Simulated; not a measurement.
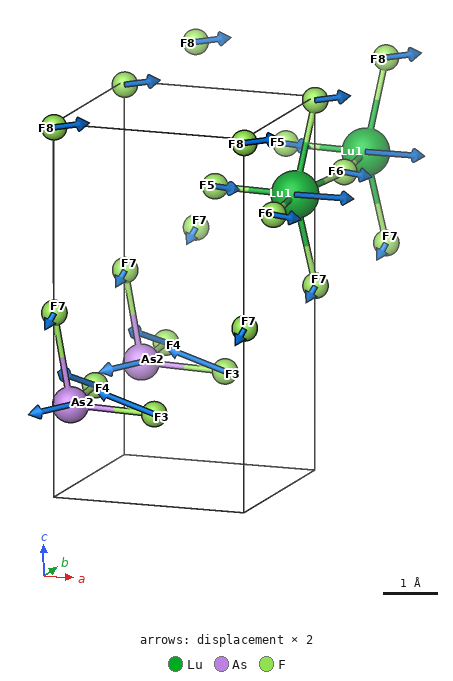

A relaxation of solid LuAsF6 (built on the MoWO6-8 type type). The starting structure is drawn; blue arrows show the displacements (the part carried along by the change of the cell is left out), magnified 2 times.

The picture is a ball-and-stick view of the cell of the calculation, repeated 1 × 2 × 1 with one cell outlined, seen slightly off an axis.

All numbers below come from an electronic-structure code, DFT, PBEsol, plane waves, PAW. Settings: plane-wave cutoff 420 eV; k-point mesh 6 × 6 × 4; occupations fermi dirac; smearing width 0.03 eV; no spin polarisation; cell and atoms relaxed; force threshold 0.01 eV/Å; at most 120 steps.

Q: What did the optimiser do to the structure, and how much energy did it gain?

A: Lu1 moves most relative to the cell: 0.63 Å roughly along [1 1 0]. Largest moves by element: Lu 0.63 Å, F 0.60 Å, As 0.45 Å. The volume changes by +46.3 %, with a = b 3.790 → 4.296 Å (+13.4 %), c 7.178 → 8.226 Å (+14.6 %), α 90.0° → 94.5°, β 90.0° → 94.5°, γ 89.5° → 91.4°. Some distances before and after: As2–F3 2.074 → 2.574 Å, Lu1–F5 1.672 → 2.149 Å, Lu1–F7 1.841 → 2.143 Å, Lu1–F8 1.821 → 2.116 Å. Among the angles between lasting bonds that change: F7–Lu1–F8 153.5° → 179.3°, Lu1–F8–As2 177.4° → 161.3°, F5–Lu1–F6 79.3° → 91.5°. The space group stays Cm (No. 8). After 37 accepted moves (44 points after the start) the energy has fallen by 1171 meV per atom. Largest force component: 12 eV/Å at the start, 0.0045 eV/Å at the end. Pressure: 72.44 GPa at the start and 0.00 GPa at the end. The line search rejected the trial steps at points 13, 21, 31 of the run. At 4 points the geometry stayed and the basis and grid were re-selected for the new cell (energy shift of 60.0 meV per atom at most each time). Cost: 3.5 min on 4 threads of Intel(R) Xeon(R) 6975P-C (Granite Rapids), on a shared host, peak memory 0.68 GiB.
